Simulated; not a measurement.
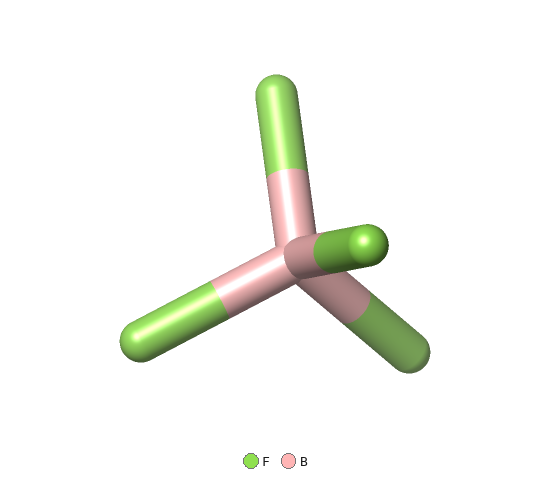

Source: calculation with the program.

A stick model of a molecule. Every bond is drawn as one stick, whatever its order.

The species has charge −1 and is a spin singlet.

What does the picture show?

The species is BF4(-). This geometry has Td symmetry. Coordination: 1 B tetrahedral.

Time and hardware: the run behind this (5 atoms in its input) took 26 s of wall time on 2 threads of Arm Neoverse V2. The host was shared, so the time is rough. The program was a development build.
